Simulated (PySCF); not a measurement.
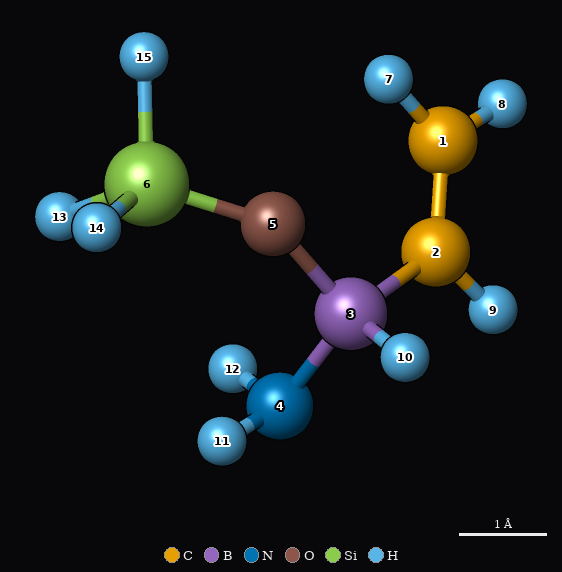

Starting structure of C2H9BNOSi (charge −1). The picture is a ball-and-stick view, seen at a tilt.

The start comes from GFN2-xTB.

Level of theory: PBE0-D3(BJ)/def2-SVP geometry optimisation, gas phase in PySCF 2.14.0, density-fitted response routines.

```xyz
15

C    -1.9286    1.2675   -0.3693
C    -1.7217   -0.0331   -0.4922
B    -0.2999   -0.7913   -0.5939
N    -0.2143   -1.8516    0.5120
O     0.8230    0.2214   -0.4596
Si    2.0689    0.6590    0.3582
H    -1.0993    1.9587   -0.3248
H    -2.9156    1.7251   -0.3091
H    -2.6009   -0.6782   -0.5325
H    -0.1626   -1.3190   -1.6805
H     0.7031   -2.2856    0.5005
H    -0.2998   -1.4034    1.4188
H     2.1080    0.3011    1.8032
H     3.3452    0.1086   -0.1791
H     2.1858    2.1367    0.3047
```

**Where does the relaxation end?**

After 12 geometry steps the energy has fallen by 0.209 eV. The largest force component goes from 1.8 to 0.007 eV/Å. The atom that moves furthest after the best rigid fit is H14 (0.91 Å). Largest moves by element: H 0.91 Å, O 0.36 Å, N 0.31 Å, B 0.14 Å, Si 0.14 Å, C 0.11 Å. Among the contacts that change: O5–Si6 1.553 → 1.618 Å, B3–H10 1.216 → 1.253 Å, Si6–H15 1.483 → 1.510 Å, Si6–H13 1.489 → 1.512 Å. Among the angles between lasting bonds that change: B3–O5–Si6 145.9° → 122.3°, B3–N4–H11 109.7° → 113.8°, O5–Si6–H14 113.1° → 116.5°. Among other motions, groups turn about O5–Si6 by about 30°.

The structure at the end:

```xyz
15

C    -2.0025    1.2545   -0.2868
C    -1.7085   -0.0458   -0.4229
B    -0.2494   -0.6930   -0.6833
N     0.0504   -1.7329    0.3996
O     0.7880    0.4314   -0.7448
Si    1.9437    0.6025    0.3748
H    -1.2053    2.0060   -0.3583
H    -3.0211    1.6330   -0.1140
H    -2.5532   -0.7528   -0.3462
H    -0.2411   -1.2636   -1.7990
H     0.9407   -2.2097    0.2766
H     0.0296   -1.3596    1.3478
H     1.4956    0.7689    1.8091
H     2.9981   -0.4820    0.4271
H     2.7261    1.8591    0.0765
```

After the run, drawn alike:

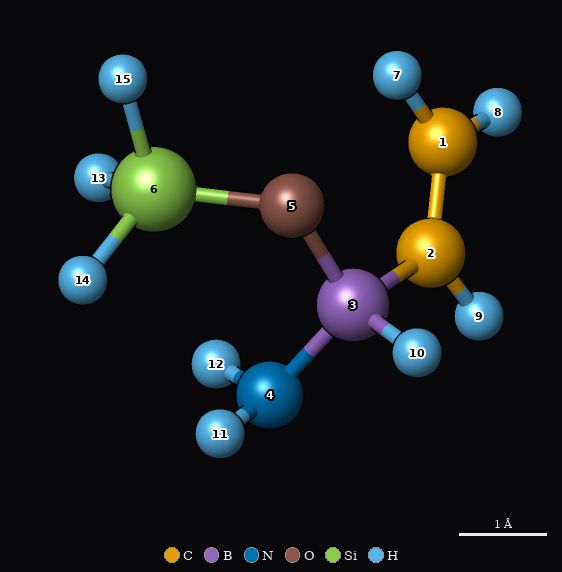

Limits of the set-up: the basis has no diffuse functions, which an anion needs.

Run time: the PBE0-D3(BJ)/def2-SVP geometry optimisation behind this (15 atoms in its input) took 81 s of wall time on one thread (processor not recorded).
